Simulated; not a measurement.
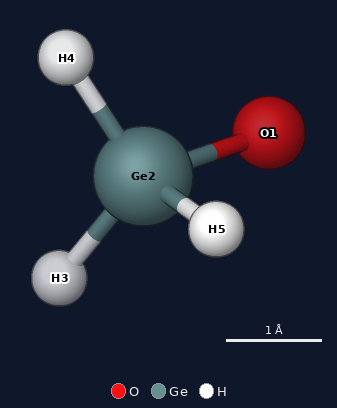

The starting structure (ball-and-stick view, seen at a tilt; atoms are numbered from 1 in the order of the input). Sticks mark near contacts. Bond lengths as drawn: Ge–H 1.54 Å and Ge–O 1.79 Å.

## GeH3O (charge +1): geometry relaxation

System: GeH3O, charge +1.
Method: PBE0/def2-SVP, RKS.

The geometry comes from this level: PBE0-D4/def2-TZVP. Figures and captions count atoms from 1; the log counts them from 0 in places.

**Input**
```yaml
crystal:
  periodic: [false, false, false]
  atoms:
    - {symbol: O, position_ang: [-1.443900, 0.418600, 0.777300]}
    - {symbol: Ge, position_ang: [0.072300, -0.056300, -0.056900]}
    - {symbol: H, position_ang: [-0.162200, -0.091200, -1.574700]}
    - {symbol: H, position_ang: [0.548000, -1.418100, 0.471500]}
    - {symbol: H, position_ang: [1.035700, 1.073400, 0.341400]}
basis:
  gaussian: {orbitals: def2-SVP}
total_charge: 1
hamiltonian: {xc: pbe0}
relax: {}
```

Run on 1 thread of Arm Neoverse V1, 24 GiB of memory available, shared host.

Command:
```bash
dft run input.yaml --threads 1 --pin off --max-ram 3480MiB --events-out events.jsonl --progress --plain --runs-dir runs
```

**The program's output**
```
The last accepted step is kept in runs//last_step.txt (removed where the run ends without a failure and the disk answers)
Functional definition: PBE0
  name "PBE0"
  parameter a = 0.25
  parameter kappa = 0.804
  parameter beta = 0.06672455060314922
  exchange = (1 - a)*pbe_x(kappa = kappa, mu = beta*pi^2/3) + a*exact_x
  correlation = pbe_c(beta = beta)
646 factors; integrals over basis functions are off by at most 3.0e-4 eV
mean field evaluation 1: about -58548.8669 eV, gradient 1.1e2 eV
mean field evaluation 2: about -58275.7690 eV, gradient 2.2e2 eV
mean field evaluation 4: about -58576.7572 eV, gradient 3.6e1 eV
mean field evaluation 8: about -58581.0287 eV, gradient 5.2e-1 eV
mean field evaluation 16: about -58581.0346 eV, gradient 1.5e-2 eV
mean field evaluation 32: about -58580.7429 eV, gradient 7.1e0 eV
mean field -58581.03466687 eV, -2152.8133163559 hartree, gradient 6.3e-6 eV, S^2 0.000000; 2 other end points of the search recorded, 0 dependent functions left out
the calculation of the forces begins
reference -58581.03468665 eV, -2152.8133170830 hartree; 21, 21 occupied and 40, 40 virtual orbitals, 646 factors
relax step   1: F+E_penalty+E_count = -58581.03466687 eV  Δ(F+E_penalty+E_count) = +0.000e0 eV  max|allowed force component| = 1.617e0 eV/Å  Δτ_max = 0.0000 Å  (109 SCF iters, accepted)
these checks for a lower state are left out or cut short: starts, cluster_reference, orbital_swaps, neighbouring_geometries, increment
646 factors; integrals over basis functions are off by at most 2.7e-4 eV
mean field -58581.42942026 eV, -2152.8278232754 hartree, gradient 1.8e-5 eV, S^2 0.000000; 0 other end points of the search recorded, 0 dependent functions left out
[... from here on the field's lines of each further geometry are left out, up to the last ...]
relax step   2: F+E_penalty+E_count = -58581.42942026 eV  Δ(F+E_penalty+E_count) = -3.948e-1 eV  max|allowed force component| = 1.263e0 eV/Å  Δτ_max = 0.1950 Å  (42 SCF iters, accepted)
relax step   3: F+E_penalty+E_count = -58581.98824868 eV  Δ(F+E_penalty+E_count) = -5.588e-1 eV  max|allowed force component| = 2.522e0 eV/Å  Δτ_max = 0.1920 Å  (38 SCF iters, accepted)
relax step   4: F+E_penalty+E_count = -58583.12095327 eV  Δ(F+E_penalty+E_count) = -1.133e0 eV  max|allowed force component| = 4.128e0 eV/Å  Δτ_max = 0.1933 Å  (32 SCF iters, accepted)
relax step   5: F+E_penalty+E_count = -58584.91314659 eV  Δ(F+E_penalty+E_count) = -1.792e0 eV  max|allowed force component| = 5.422e0 eV/Å  Δτ_max = 0.1983 Å  (29 SCF iters, accepted)
relax step   6: F+E_penalty+E_count = -58586.20076780 eV  Δ(F+E_penalty+E_count) = -1.288e0 eV  max|allowed force component| = 2.868e0 eV/Å  Δτ_max = 0.1984 Å  (32 SCF iters, accepted)
relax step   7: F+E_penalty+E_count = -58586.72038507 eV  Δ(F+E_penalty+E_count) = -5.196e-1 eV  max|allowed force component| = 2.169e0 eV/Å  Δτ_max = 0.1947 Å  (27 SCF iters, accepted)
relax step   8: F+E_penalty+E_count = -58586.94770746 eV  Δ(F+E_penalty+E_count) = -2.273e-1 eV  max|allowed force component| = 2.048e0 eV/Å  Δτ_max = 0.2000 Å  (28 SCF iters, accepted)
relax step   9: F+E_penalty+E_count = -58587.21316395 eV  Δ(F+E_penalty+E_count) = -2.655e-1 eV  max|allowed force component| = 1.433e0 eV/Å  Δτ_max = 0.1954 Å  (27 SCF iters, accepted)
relax step  10: F+E_penalty+E_count = -58587.30129637 eV  Δ(F+E_penalty+E_count) = -8.813e-2 eV  max|allowed force component| = 7.830e-1 eV/Å  Δτ_max = 0.0781 Å  (27 SCF iters, accepted)
relax step  11: F+E_penalty+E_count = -58587.43374280 eV  Δ(F+E_penalty+E_count) = -1.324e-1 eV  max|allowed force component| = 1.518e0 eV/Å  Δτ_max = 0.1987 Å  (28 SCF iters, accepted)
relax step  12: F+E_penalty+E_count = -58587.46915001 eV  Δ(F+E_penalty+E_count) = -3.541e-2 eV  max|allowed force component| = 1.682e0 eV/Å  Δτ_max = 0.1988 Å  (28 SCF iters, accepted)
relax step  13: F+E_penalty+E_count = -58587.60841940 eV  Δ(F+E_penalty+E_count) = -1.393e-1 eV  max|allowed force component| = 9.306e-1 eV/Å  Δτ_max = 0.1984 Å  (26 SCF iters, accepted)
relax step  14: F+E_penalty+E_count = -58587.64829298 eV  Δ(F+E_penalty+E_count) = -3.987e-2 eV  max|allowed force component| = 2.980e-1 eV/Å  Δτ_max = 0.0758 Å  (23 SCF iters, accepted)
relax step  15: F+E_penalty+E_count = -58587.65068326 eV  Δ(F+E_penalty+E_count) = -2.390e-3 eV  max|allowed force component| = 6.045e-2 eV/Å  Δτ_max = 0.0117 Å  (25 SCF iters, accepted)
the calculation of the forces begins
reference -58587.65115525 eV, -2153.0564678192 hartree; 21, 21 occupied and 40, 40 virtual orbitals, 648 factors
relax step  16: F+E_penalty+E_count = -58587.65113486 eV  Δ(F+E_penalty+E_count) = -4.516e-4 eV  max|allowed force component| = 7.088e-3 eV/Å  Δτ_max = 0.0097 Å  (22 SCF iters, accepted)
```

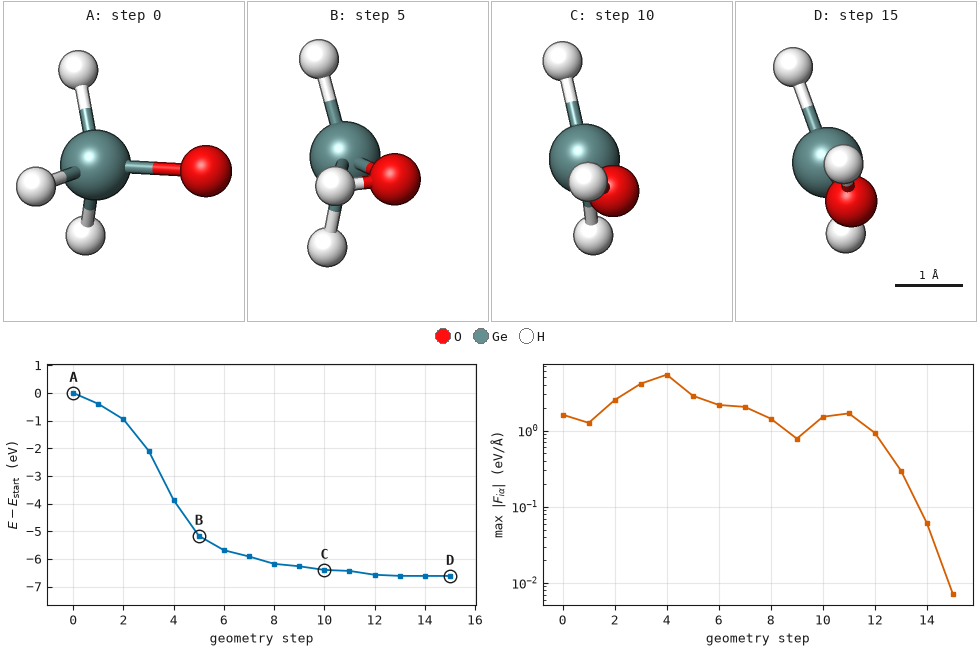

Frames of the relaxation (ball-and-stick view, seen at a tilt) above the curves, on which the letters mark them (the first geometry is step 0 here and step 1 in the log).

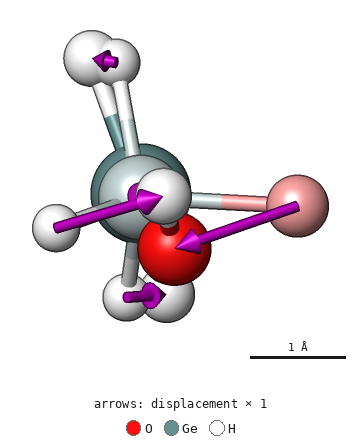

Start (faint) and end (solid) with the displacements as pink arrows, at true length (ball-and-stick view, seen at a tilt). The two geometries are laid on each other by the best rigid fit. After 15 geometry steps the energy has fallen by 6.616 eV. Largest force component: 1.6 eV/Å at the start, 0.0071 eV/Å at the end. O1 moves most after the best rigid fit: 1.42 Å. By element the largest moves are O 1.42 Å, H 1.35 Å, Ge 0.49 Å. Among the contacts that change: O1–H5 2.601 → 0.972 Å, Ge2–H5 1.537 → 2.363 Å, O1–Ge2 1.795 → 1.700 Å, Ge2–H3 1.536 → 1.518 Å. New bonds form: O1–H5 (2.60 → 0.97 Å). Bonds break: Ge2–H5 (1.54 → 2.36 Å). Among the angles that change: H3–Ge2–H4 111.5° → 129.6°, O1–Ge2–H4 109.7° → 119.2°. (Atoms are counted from 1 in the order of the input.)

```
648 factors; integrals over basis functions are off by at most 1.1e-3 eV
mean field -58587.65113486 eV, -2153.0564670697 hartree, gradient 1.6e-5 eV, S^2 0.000000; 1 other end points of the search recorded, 0 dependent functions left out
the calculation of the forces begins
reference -58587.65115525 eV, -2153.0564678192 hartree; 21, 21 occupied and 40, 40 virtual orbitals, 648 factors
Total energy: -58587.65115525 eV, -2153.0564678192 hartree
Atom 0 at    -0.243358     1.080560     0.366426 Å, force    -0.004830    -0.003924    -0.007088 eV/Å
Atom 1 at     0.053611    -0.426238    -0.362844 Å, force     0.002728    -0.002701     0.001827 eV/Å
Atom 2 at    -0.312891    -0.403806    -1.835637 Å, force    -0.000450     0.006215     0.002793 eV/Å
Atom 3 at     0.618838    -1.563190     0.481581 Å, force    -0.001462     0.003247     0.002679 eV/Å
Atom 4 at    -0.066300     1.239075     1.309075 Å, force     0.004013    -0.002837    -0.000210 eV/Å
Dipole moment:     0.145867    -0.347206     0.154003 e Å
```

**Trajectory as extended XYZ (Å, eV, eV/Å), 16 frames, from step=1 to step=16**
```
5
Properties=species:S:1:pos:R:3:forces:R:3 step=1 energy=-58581.03467
O    -1.4439    0.4186    0.7773    0.7476   0.1236  -0.1789
Ge    0.0723   -0.0563   -0.0569   -1.1289  -1.6166  -0.6582
H    -0.1622   -0.0912   -1.5747   -0.1408   0.6121  -0.2594
H     0.5480   -1.4181    0.4715    0.1769   0.0183   0.6564
H     1.0357    1.0734    0.3414    0.3452   0.8627   0.4401
5
Properties=species:S:1:pos:R:3:forces:R:3 step=2 energy=-58581.42942
O    -1.3409    0.4651    0.7718    1.2627   0.1354  -0.3505
Ge    0.0527   -0.2015   -0.1444   -1.0911  -1.1280  -0.3532
H    -0.2009    0.0697   -1.6778    0.2280  -0.1520   0.5862
H     0.6087   -1.4429    0.6551   -0.1159   0.4911  -0.4052
H     0.9303    1.0361    0.3539   -0.2837   0.6535   0.5228
5
Properties=species:S:1:pos:R:3:forces:R:3 step=3 energy=-58581.98825
O    -1.1858    0.5767    0.7903    2.5219   0.1148  -0.8014
Ge    0.0223   -0.3146   -0.2072   -1.1581  -0.8302  -0.1344
H    -0.1892    0.0961   -1.7334    0.3138  -0.5216   0.8787
H     0.6514   -1.4742    0.6886   -0.2837   0.5949  -0.8433
H     0.7512    1.0424    0.4203   -1.3939   0.6421   0.9003
5
Properties=species:S:1:pos:R:3:forces:R:3 step=4 energy=-58583.12095
O    -1.0161    0.6692    0.7914    4.1281   0.0971  -1.3701
Ge   -0.0042   -0.3956   -0.2506   -1.2672  -0.3904   0.1887
H    -0.1708    0.0806   -1.7458    0.2827  -0.6274   0.6556
H     0.6681   -1.4863    0.6709   -0.2404   0.3497  -0.8519
H     0.5729    1.0585    0.4926   -2.9031   0.5710   1.3776
5
Properties=species:S:1:pos:R:3:forces:R:3 step=5 energy=-58584.91315
O    -0.8298    0.7328    0.7680    5.4218   0.2081  -1.7469
Ge   -0.0213   -0.4673   -0.2911   -1.3951   0.3802   0.7305
H    -0.1599    0.0489   -1.7234    0.2017  -0.5602  -0.1674
H     0.6579   -1.4786    0.6326    0.0825  -0.3371  -0.5125
H     0.4029    1.0906    0.5724   -4.3109   0.3090   1.6963
5
Properties=species:S:1:pos:R:3:forces:R:3 step=6 energy=-58586.20077
O    -0.6419    0.7898    0.7398   -1.5567  -2.3287  -0.9713
Ge   -0.0422   -0.5098   -0.3113   -0.9178   0.7968   0.8341
H    -0.1518    0.0227   -1.7216    0.0218  -0.6060  -0.5473
H     0.6563   -1.4867    0.6064    0.0888  -0.7305  -0.3564
H     0.2294    1.1105    0.6455    2.3638   2.8685   1.0410
5
Properties=species:S:1:pos:R:3:forces:R:3 step=7 energy=-58586.72039
O    -0.6566    0.7930    0.7468    2.1694  -0.3557  -0.9836
Ge   -0.0139   -0.4743   -0.2982   -0.6348   0.3749   0.4640
H    -0.1596   -0.0782   -1.7848    0.0854  -0.4963   0.1867
H     0.6487   -1.5881    0.5438   -0.1569  -0.0429  -0.5122
H     0.2313    1.2741    0.7510   -1.4631   0.5199   0.8451
5
Properties=species:S:1:pos:R:3:forces:R:3 step=8 energy=-58586.94771
O    -0.5946    0.7787    0.7159    2.0475   0.0132  -0.7018
Ge    0.1463   -0.4264   -0.3226   -1.6732  -0.0246   0.5649
H    -0.2227   -0.1821   -1.7906    0.4334  -0.1645  -0.0347
H     0.5678   -1.6587    0.4864    0.3333   0.0234  -0.3234
H     0.1531    1.4149    0.8695   -1.1410   0.1524   0.4950
5
Properties=species:S:1:pos:R:3:forces:R:3 step=9 energy=-58587.21316
O    -0.5174    0.8202    0.7158    1.4329  -0.0108  -0.5041
Ge    0.0530   -0.4672   -0.3167   -0.3315   0.5236   0.4550
H    -0.1836   -0.2601   -1.8447    0.0682  -0.1314   0.5493
H     0.6026   -1.7281    0.4193   -0.2279   0.4233  -0.3051
H     0.0953    1.5616    0.9850   -0.9417  -0.8047  -0.1951
5
Properties=species:S:1:pos:R:3:forces:R:3 step=10 energy=-58587.30130
O    -0.4701    0.8186    0.6535    0.7830   0.7616   0.1846
Ge    0.0753   -0.4600   -0.3229   -0.1323  -0.2535  -0.1218
H    -0.2075   -0.2757   -1.8292    0.0726  -0.1124   0.3072
H     0.5877   -1.7135    0.4203   -0.0613   0.2586  -0.2045
H     0.0645    1.5570    1.0368   -0.6621  -0.6543  -0.1654
5
Properties=species:S:1:pos:R:3:forces:R:3 step=11 energy=-58587.43374
O    -0.3927    0.9143    0.4975    0.7538   1.5184   0.9157
Ge    0.0701   -0.4659   -0.3498   -0.0064  -0.1183   0.0610
H    -0.2452   -0.3485   -1.8307   -0.0919  -0.0505  -0.0175
H     0.5991   -1.6622    0.4255    0.1237  -0.0415   0.0337
H     0.0187    1.4887    1.2162   -0.7792  -1.3080  -0.9929
5
Properties=species:S:1:pos:R:3:forces:R:3 step=12 energy=-58587.46915
O    -0.3438    1.0217    0.3376    0.8846   0.5612   1.6821
Ge    0.0910   -0.5040   -0.2836   -0.4227   0.5098  -0.7240
H    -0.2935   -0.2638   -1.7357    0.0651  -0.4875  -0.0978
H     0.6411   -1.7331    0.4247    0.0819   0.1154   0.2580
H    -0.0449    1.4057    1.2156   -0.6089  -0.6989  -1.1183
5
Properties=species:S:1:pos:R:3:forces:R:3 step=13 energy=-58587.60842
O    -0.2471    1.0659    0.4077    0.0384  -0.6776  -0.7827
Ge    0.0410   -0.4487   -0.3695   -0.0156   0.9306   0.6335
H    -0.2964   -0.4227   -1.8545   -0.0660   0.1052   0.1176
H     0.6242   -1.5948    0.4469   -0.0156  -0.0310   0.0470
H    -0.0719    1.3267    1.3281    0.0588  -0.3272  -0.0154
5
Properties=species:S:1:pos:R:3:forces:R:3 step=14 energy=-58587.64829
O    -0.2436    1.0837    0.3692   -0.0277   0.1815   0.1529
Ge    0.0506   -0.4190   -0.3543    0.0683  -0.2980  -0.1923
H    -0.3080   -0.4141   -1.8336   -0.0042   0.0507   0.0766
H     0.6199   -1.5769    0.4654   -0.0293   0.0870   0.0267
H    -0.0690    1.2527    1.3119   -0.0071  -0.0212  -0.0639
5
Properties=species:S:1:pos:R:3:forces:R:3 step=15 energy=-58587.65068
O    -0.2462    1.0823    0.3687    0.0018   0.0144   0.0103
Ge    0.0529   -0.4234   -0.3599    0.0134  -0.0605  -0.0312
H    -0.3098   -0.4090   -1.8343   -0.0084   0.0281   0.0108
H     0.6185   -1.5690    0.4739   -0.0045   0.0298   0.0207
H    -0.0656    1.2455    1.3102   -0.0023  -0.0119  -0.0107
5
Properties=species:S:1:pos:R:3:forces:R:3 step=16 energy=-58587.65114
O    -0.2434    1.0806    0.3664   -0.0048  -0.0039  -0.0071
Ge    0.0536   -0.4262   -0.3628    0.0027  -0.0027   0.0018
H    -0.3129   -0.4038   -1.8356   -0.0004   0.0062   0.0028
H     0.6188   -1.5632    0.4816   -0.0015   0.0032   0.0027
H    -0.0663    1.2391    1.3091    0.0040  -0.0028  -0.0002
```

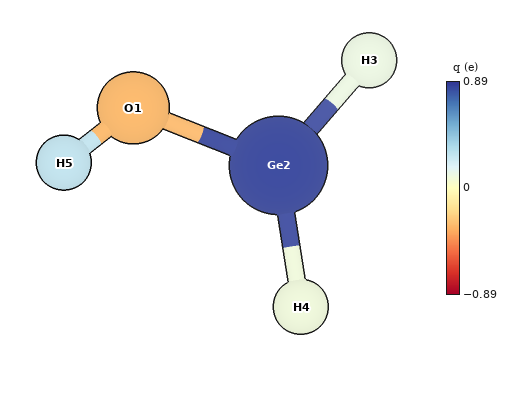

Mulliken charges, as the colour of each atom (ball-and-stick view, seen at a tilt; atoms are numbered from 1 in the order of the input). By element: O −0.31, Ge +0.85 and H +0.09 to +0.27 e.

**Key numbers**

```csv
quantity,value
outcome,converged
total energy,−2153.056468 hartree
basis functions,61
largest force,0.009 eV/Å
SCF solution under orbital rotations,stable
wall time,27 s
peak memory,0.12 GiB
```
